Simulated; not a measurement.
# GaAsBr (slab): what the fields show

```
Ga As Br
1.0
     4.02415    0.00000    0.00000
    -2.01208    3.48502    0.00000
     0.00000    0.00000   17.58760
Ga As Br
1 1 1
Cartesian
  0.0000 2.3234 4.5876
  2.0121 1.1617 3.9999
  1.5650 2.7106 7.5876
```

A point of a scan over the structure, not its minimum; not relaxed (largest force 0.7 eV/Å); PAW files of the earlier set (soft_1); spin-polarised.

Level of theory: DFT PBE+D3(BJ), scalar-relativistic, plane waves, PAW.

The density is the valence pseudo-density of a PAW calculation; it isn't the true density close to the nuclei.

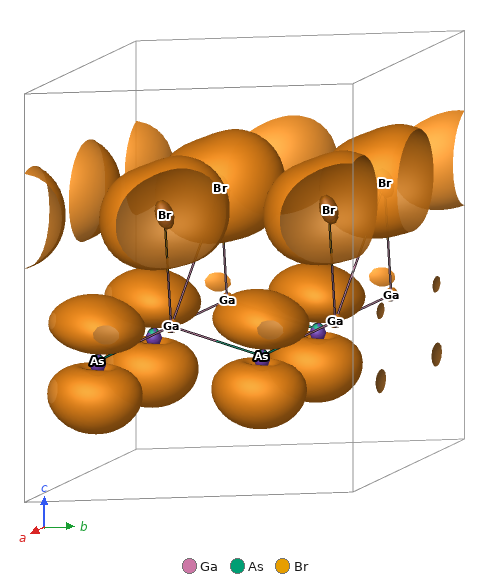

Figure 1. Isosurfaces of the spin density at +0.01 (orange) and −0.01 e/Å³ (purple), seen slightly off an axis. Sticks mark near contacts.

### Describe the spin distribution.

The spin density sits on Br: +0.7 μB in one cell of 3 atoms, with smaller moments on other sites: As (up to +0.12 μB): a single local moment. The cell of the calculation (3 atoms) carries 1.0 μB of net spin moment.

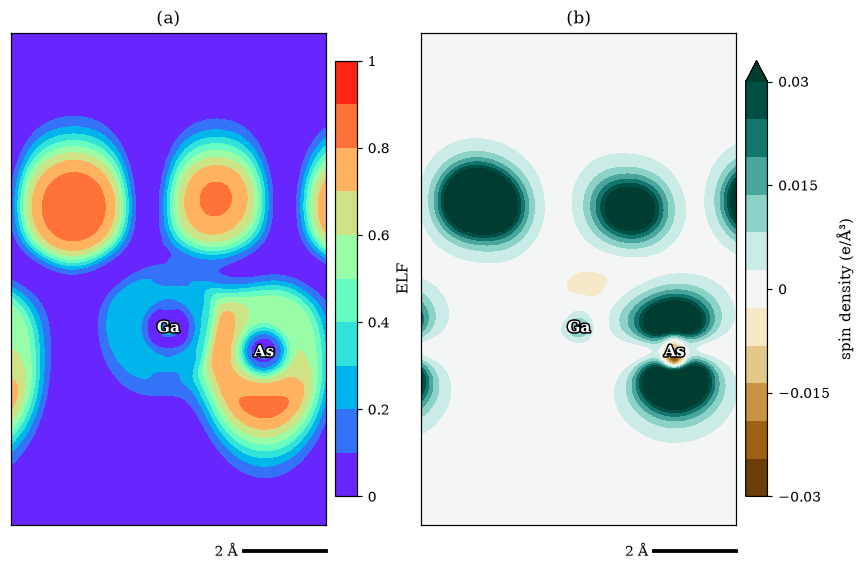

Figure 2. (a) ELF; (b) spin density on the (110) plane of the calculation cell, a cut from vacuum to vacuum.

### Describe what can be read from this map.

- The section cuts through Ga and As sites.
- Atoms just off the plane (Br, 0.9 Å away) can leave unmarked features too.
- Ga–As (2.40 Å): the ELF peaks at about 0.75 between the atoms.
- The ELF also peaks beside As and Br, away from the bonds: non-bonding electrons, paired or unpaired.

### Does the calculation give a band gap?

It is metallic or semimetallic at this level of theory: no gap opens.

Time and hardware: the PBE+D3(BJ) single point behind this (3 atoms in its input) took 96 s of wall time on one thread of Arm Neoverse V1, with a peak memory of 0.65 GiB. Launch command: `dft run input.yaml --threads 1 --pin off --max-ram 3072MiB --backend cpu --events-out ev --progress --plain --runs-dir out`. The host was shared with other jobs. The program was a development build.
